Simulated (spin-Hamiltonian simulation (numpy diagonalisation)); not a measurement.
# Zeeman diagram of Cu²⁺

Levels of a spin Hamiltonian for Cu²⁺ in a compressed octahedron with the field along y. Spin S = 1/2; g = 2.2090, 2.2602 and 2.0087 along x, y and z; A(⁶³Cu) = −139, −137 and 203 MHz along x, y and z.

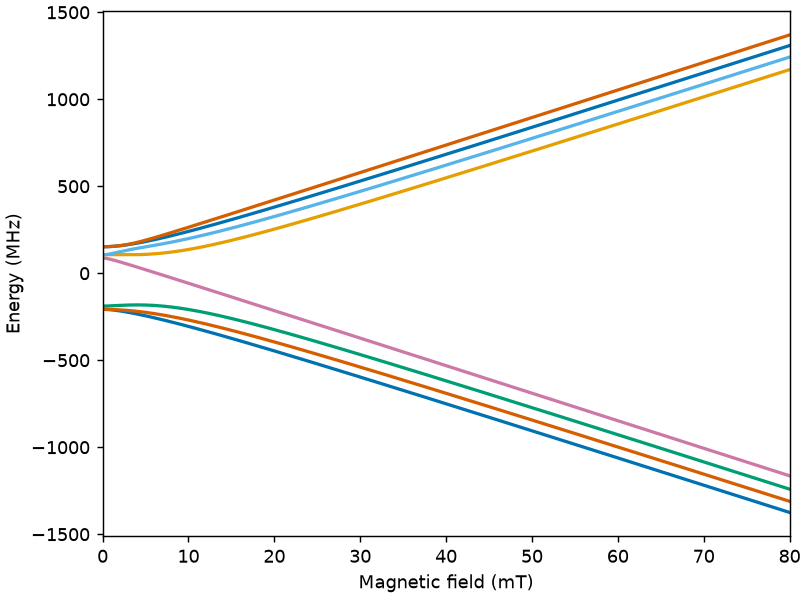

The diagram has 8 levels: 2S + 1 = 2 for the electron spin times 2I + 1 = 4 for the ⁶³Cu nucleus. At zero field they fall into seven groups between 0 and 360 MHz above the lowest. The splitting comes from the hyperfine coupling alone. Towards strong fields the slopes approach ±g μ_B/2h = ±15.8 GHz/T. Within each bundle neighbouring levels end up about |A|/2 = 68.5 MHz apart, with A the hyperfine coupling along y.

Values given without a source come from calculations.
